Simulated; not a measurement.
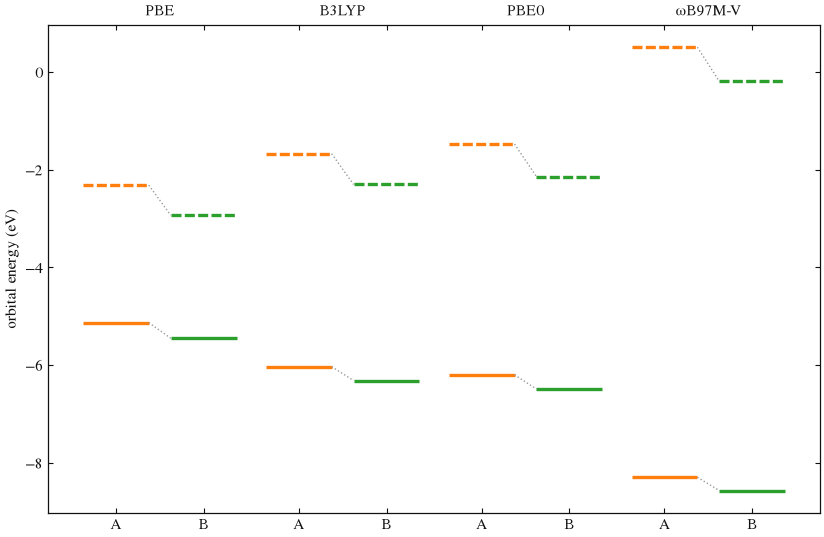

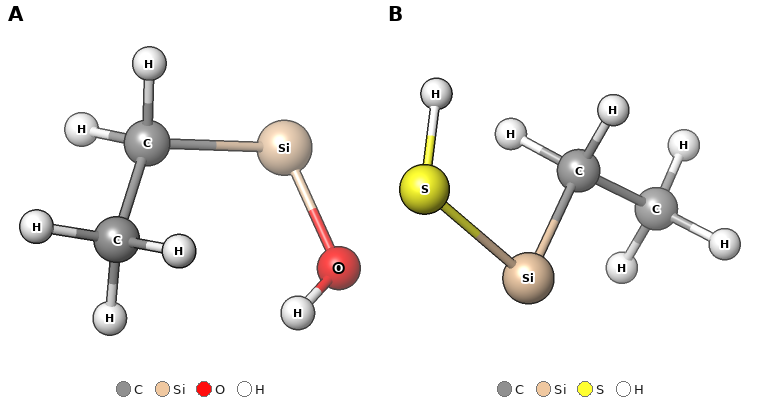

One change: A, C₂H₆OSi (SMILES CC[Si]O), becomes B, C₂H₆SSi (SMILES CC[Si]S). OH on Si is replaced by SH. HOMO (solid) and LUMO (dashed) computed in def2-TZVPP at PBE0-D4/def2-TZVP geometries, both minima by their frequencies, gas phase. Empty levels above zero depend strongly on the basis.

What does the change do to HOMO and LUMO?

Answer. PBE: the HOMO falls by 0.32 eV, the LUMO falls by 0.62 eV, and the separation goes from 2.81 to 2.52 eV. B3LYP: the HOMO falls by 0.28 eV, the LUMO falls by 0.63 eV, and the separation goes from 4.36 to 4.01 eV. PBE0: the HOMO falls by 0.29 eV, the LUMO falls by 0.66 eV, and the separation goes from 4.72 to 4.35 eV. ωB97M-V: the HOMO falls by 0.27 eV, the LUMO falls by 0.70 eV, and the separation goes from 8.80 to 8.37 eV.

Do the functionals agree on the effect?

Answer. They agree on the direction for both levels; the HOMO shift lies between −0.32 and −0.27 eV and the LUMO shift between −0.70 and −0.62 eV, while the separations themselves differ by up to 6.0 eV between functionals.

Known limits of this run: one conformer of each flexible molecule.
